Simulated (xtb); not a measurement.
# GFN1-xTB run of C2HClOZn (SMILES OC#[C][Zn][Cl])

Aim: the vertical singlet–triplet gap of C2HClOZn at GFN1-xTB, from 2 runs. 

The calculation is run with xtb 6.7.1.

16 further runs of the same task are left out: 16 set aside as unsound or not needed.

**1. Starting point**

C2HClOZn has 6 atoms, charge 0, and is taken as a singlet. As SMILES, `OC#[C][Zn][Cl]`. The shape comes from GFN2-xTB, which is rough for such elements, and wasn't checked as a minimum.

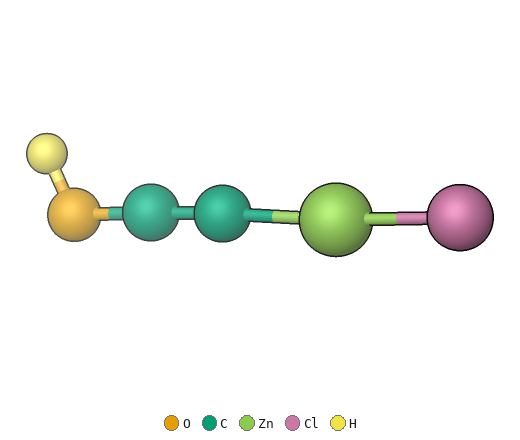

The structure, seen from a chosen angle (oxygen amber, carbon teal, zinc green, chlorine pink, hydrogen yellow).

**2. Energy and gradient at GFN1-xTB**

coord reads:

```
$coord angs
     1.8952300    -0.5141300     1.3492300  O
     0.8719900    -0.2685900     0.5946900  C
    -0.0761100    -0.0839200    -0.1257000  C
    -1.5694000     0.1398400    -1.2744400  Zn
    -3.2282400     0.4920200    -2.4635200  Cl
     2.1065200     0.2347800     1.9197400  H
$end
```

Started as:

```sh
xtb coord --grad --json --uhf 0 --gfn 1 > out.txt 2> xtb.err
```

The program printed:

```text
* xtb version 6.7.1
[...]
          :  # basis functions                  28          :
[...]
          :  # electrons                        24          :
[...]
          :  Hamiltonian                  GFN1-xTB          :
[...]
          :  net charge                          0          :
          :  unpaired electrons                  0          :
[...]
   *** convergence criteria satisfied after 10 iterations ***
[...]
         ::                     SUMMARY                     ::
         :::::::::::::::::::::::::::::::::::::::::::::::::::::
         :: total energy             -14.473883935892 Eh    ::
         :: gradient norm              0.011092192314 Eh/a0 ::
         :: HOMO-LUMO gap              5.538691665819 eV    ::
         ::.................................................::
         :: SCC energy               -14.633109167490 Eh    ::
         :: -> electrostatic           0.042434085305 Eh    ::
         :: repulsion energy           0.161006494889 Eh    ::
         :: dispersion energy         -0.001781263291 Eh    ::
         :: halogen bond corr.         0.000000000000 Eh    ::
         :: add. restraining           0.000000000000 Eh    ::
         :: total charge              -0.000000000000 e     ::
         :::::::::::::::::::::::::::::::::::::::::::::::::::::
[...]
        12        2.0000           -0.4341805             -11.8147 (HOMO)
        13                         -0.2306373              -6.2760 (LUMO)
[...]
     #   Z sym  total        # sym  WBO       # sym  WBO       # sym  WBO
 ---------------------------------------------------------------------------
     1   8 O    2.112 --     2 C    1.110     6 H    0.834     3 C    0.147
     2   6 C    3.897 --     3 C    2.678     1 O    1.110
     3   6 C    3.902 --     2 C    2.678     4 Zn   0.915     1 O    0.147
                             5 Cl   0.133
     4  30 Zn   2.026 --     5 Cl   1.003     3 C    0.915
     5  17 Cl   1.154 --     4 Zn   1.003     3 C    0.133
     6   1 H    0.870 --     1 O    0.834
 ---------------------------------------------------------------------------
[...]
          | TOTAL ENERGY              -14.473883935892 Eh   |
          | GRADIENT NORM               0.011092192314 Eh/α |
          | HOMO-LUMO GAP               5.538691665819 eV   |
           -------------------------------------------------
[...]
```

Standard error:

```text
normal termination of xtb
```

Run time: 0.068 s. Hardware: 1 thread of Intel Xeon Platinum 8259CL at 2.50GHz (Skylake/Cascade Lake), shared host.

**3. The triplet**

geom.xyz reads:

```xyz
6
C2HClOZn
O      1.89523000    -0.51413000     1.34923000
C      0.87199000    -0.26859000     0.59469000
C     -0.07611000    -0.08392000    -0.12570000
Zn    -1.56940000     0.13984000    -1.27444000
Cl    -3.22824000     0.49202000    -2.46352000
H      2.10652000     0.23478000     1.91974000
```

Started as:

```sh
xtb geom.xyz --gfn 1 --chrg 0 -u 2 --grad --json > out.txt 2> xtb.err
```

The program printed:

```text
* xtb version 6.7.1
[...]
          :  # basis functions                  28          :
[...]
          :  # electrons                        24          :
[...]
          :  Hamiltonian                  GFN1-xTB          :
[...]
          :  net charge                          0          :
          :  unpaired electrons                  2          :
[...]
   *** convergence criteria satisfied after 15 iterations ***
[...]
         ::                     SUMMARY                     ::
         :::::::::::::::::::::::::::::::::::::::::::::::::::::
         :: total energy             -14.255577283247 Eh    ::
         :: gradient norm              0.179632430940 Eh/a0 ::
         :: HOMO-LUMO gap              0.340401842287 eV    ::
         ::.................................................::
         :: SCC energy               -14.414802514845 Eh    ::
         :: -> electrostatic           0.032537927805 Eh    ::
         :: repulsion energy           0.161006494889 Eh    ::
         :: dispersion energy         -0.001781263291 Eh    ::
         :: halogen bond corr.         0.000000000000 Eh    ::
         :: add. restraining           0.000000000000 Eh    ::
         :: total charge              -0.000000000000 e     ::
         :::::::::::::::::::::::::::::::::::::::::::::::::::::
[...]
        13        0.9986           -0.2218136              -6.0359 (HOMO)
        14        0.0014           -0.2093041              -5.6955 (LUMO)
[...]
     #   Z sym  total        # sym  WBO       # sym  WBO       # sym  WBO
 ---------------------------------------------------------------------------
     1   8 O    2.170 --     2 C    1.226     6 H    0.830
     2   6 C    3.650 --     3 C    2.134     1 O    1.226     4 Zn   0.161
                             5 Cl   0.110
     3   6 C    3.318 --     2 C    2.134     4 Zn   0.827     5 Cl   0.228
     4  30 Zn   1.840 --     3 C    0.827     5 Cl   0.815     2 C    0.161
     5  17 Cl   1.153 --     4 Zn   0.815     3 C    0.228     2 C    0.110
     6   1 H    0.898 --     1 O    0.830
 ---------------------------------------------------------------------------
[...]
          | TOTAL ENERGY              -14.255577283247 Eh   |
          | GRADIENT NORM               0.179632430940 Eh/α |
          | HOMO-LUMO GAP               0.340401842287 eV   |
           -------------------------------------------------
[...]
```

Standard error:

```text
normal termination of xtb
```

Run time: 0.077 s. Hardware: 1 thread of Intel Xeon Platinum 8259CL at 2.50GHz (Skylake/Cascade Lake), shared host.

**4. Outcome**

At GFN1-xTB:

```
                                        quantity         value
                           singlet: total energy  -14.47388 Eh
                          singlet: dipole moment        3.75 D
                            singlet: HOMO energy     -11.81 eV
                            singlet: LUMO energy      -6.28 eV
                          singlet: HOMO–LUMO gap       5.54 eV
                      singlet: dispersion energy  -4.68 kJ/mol
               singlet: largest force on an atom    0.439 eV/Å
                           triplet: total energy  -14.25558 Eh
                          triplet: dipole moment        5.90 D
            triplet: HOMO energy (partly filled)      -6.04 eV
                            triplet: LUMO energy      -5.70 eV
                      triplet: dispersion energy  -4.68 kJ/mol
               triplet: largest force on an atom    6.836 eV/Å
vertical energy of the triplet above the singlet      5.940 eV
```

What this shows: The method runs without spin polarisation, so open shells lack the exchange term that lowers high spin: such gaps come out too high and can have the wrong sign. The largest force (singlet) is 0.44 eV/Å: the shape isn't a stationary point for this species at this level. At this shape the triplet lies 5.94 eV (137 kcal/mol) above the singlet. Mulliken charges (singlet) run from -0.48 on O1 to +0.46 on Zn4. Mulliken charges (triplet) run from -0.43 on O1 to +0.37 on H6.
